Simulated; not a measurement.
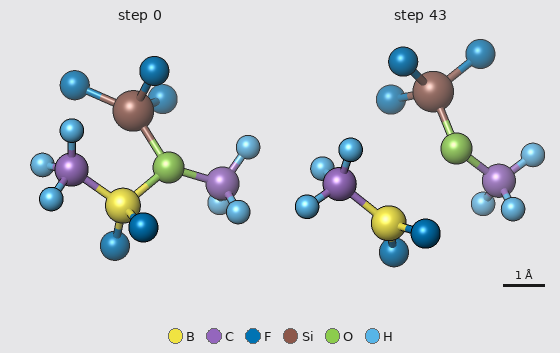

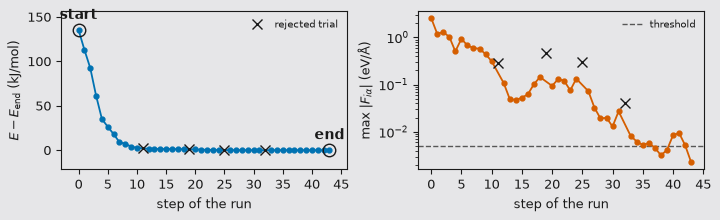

First and last geometry of a relaxation of C2H6BF5OSi (started from a transition state, displaced along its imaginary mode), with the history of the run. The picture is a ball-and-stick view, seen from a free direction.

Method: RKS PBE0-D4/def2-TZVP.

Input file:
```yaml
crystal:
  periodic: [false, false, false]
  atoms:
    - {symbol: B, position_ang: [-0.561468, 0.382802, -0.979958]}
    - {symbol: C, position_ang: [0.777717, -0.040580, -1.636880]}
    - {symbol: F, position_ang: [-1.623623, -0.427690, -1.347651]}
    - {symbol: F, position_ang: [-0.855180, 1.721866, -1.178050]}
    - {symbol: Si, position_ang: [1.046443, -0.625216, 0.630086]}
    - {symbol: O, position_ang: [-0.390434, 0.209194, 0.555494]}
    - {symbol: C, position_ang: [-1.398729, 0.404435, 1.564958]}
    - {symbol: F, position_ang: [2.029132, 0.477760, 1.202619]}
    - {symbol: F, position_ang: [2.049853, -1.634202, -0.119707]}
    - {symbol: F, position_ang: [0.563684, -1.642349, 1.768713]}
    - {symbol: H, position_ang: [1.777970, 0.374641, -1.335555]}
    - {symbol: H, position_ang: [0.587350, 0.511676, -2.609618]}
    - {symbol: H, position_ang: [0.904515, -1.092281, -1.921093]}
    - {symbol: H, position_ang: [-0.905445, 0.494808, 2.531272]}
    - {symbol: H, position_ang: [-2.081552, -0.442716, 1.557966]}
    - {symbol: H, position_ang: [-1.920231, 1.328052, 1.317305]}
basis:
  gaussian: {orbitals: def2-TZVP}
hamiltonian: {xc: pbe0, dispersion: d4}
relax: {f_tol: 0.005, max_steps: 200}
```

Did the run converge, and what did it change?

It converged. The energy falls by 135.3 kJ/mol in 39 accepted moves (43 points after the start). The largest force component goes from 2.6 to 0.0023 eV/Å. The line search rejected the trial steps at points 11, 19, 25, 32 of the run, counted from 0. The forces were under the threshold at step 37 (counted from 0), but the run went on from there. The largest move after the best rigid fit is that of F10, 1.54 Å. By element the largest moves are F 1.54 Å, Si 0.75 Å, B 0.69 Å, H 0.67 Å, C 0.63 Å, O 0.51 Å. Some distances before and after: C2–Si5 2.357 → 3.710 Å, B1–Si5 2.489 → 3.760 Å, B1–O6 1.555 → 2.685 Å, Si5–O6 1.663 → 1.600 Å. Bonds break: B1–O6 (1.55 → 2.68 Å). Among the angles between lasting bonds that change: O6–Si5–F9 146.4° → 112.4°, O6–Si5–F10 95.2° → 111.5°, B1–C2–H12 94.9° → 108.7°. Among other motions, groups turn about Si5–O6 by about 65°. The run took about 210 s of wall time on a shared GPU.

Hardware used: one NVIDIA H100 GPU, with 4 threads (processor not recorded). The GPU was shared, and the program was a development build.
